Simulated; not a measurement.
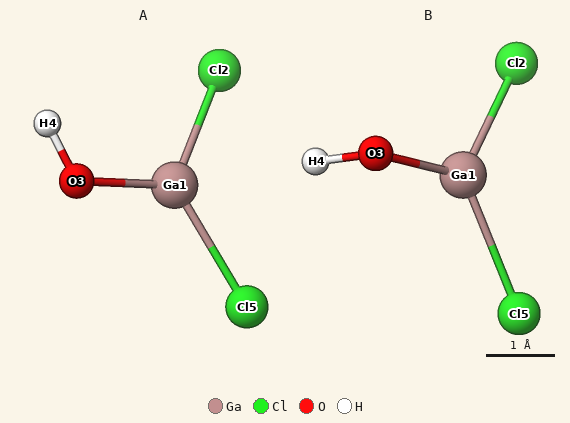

Two geometries of GaHOCl2, drawn at one scale. One is the start of a relaxation, the other its converged end. The picture is a ball-and-stick view, seen at a tilt.

All numbers below come from RKS r2SCANh/def2-SVP. (no spin polarisation; force threshold 0.02 eV/Å; at most 40 steps)

Question: Which one is relaxed?

Answer: Structure A is the relaxed one. The run prepares the start of a later molecular dynamics calculation, from a guessed geometry. The atom that moves furthest after the best rigid fit is H4 (0.64 Å). By element the largest moves are H 0.64 Å, O 0.54 Å, Cl 0.24 Å, Ga 0.17 Å. Among the contacts that change: Ga1–Cl5 2.240 → 2.115 Å, Ga1–Cl2 2.240 → 2.128 Å, O3–H4 1.010 → 0.964 Å, Ga1–O3 1.790 → 1.760 Å. Among the angles between lasting bonds that change: Ga1–O3–H4 109.5° → 113.8°. Among other motions, groups turn about Ga1–O3 by about 90°. The energy falls by 10.1 kcal/mol in 9 accepted moves (10 points after the start). Largest force component: 1.9 eV/Å at the start, 0.0067 eV/Å at the end. The line search rejected the trial step at point 5 of the run, counted from 0.

Time and hardware: the r2SCANh/def2-SVP relaxation behind this (5 atoms in its input) took 14 s on 2 threads of AMD EPYC 9R45 (Zen 5), with a peak memory of 0.23 GiB. Command: `dft run input.yaml --threads 2 --pin off --max-ram 3072MiB --backend cpu --events-out ev --progress --plain --runs-dir out`. The host was shared, so the time is rough. The program was a development build.
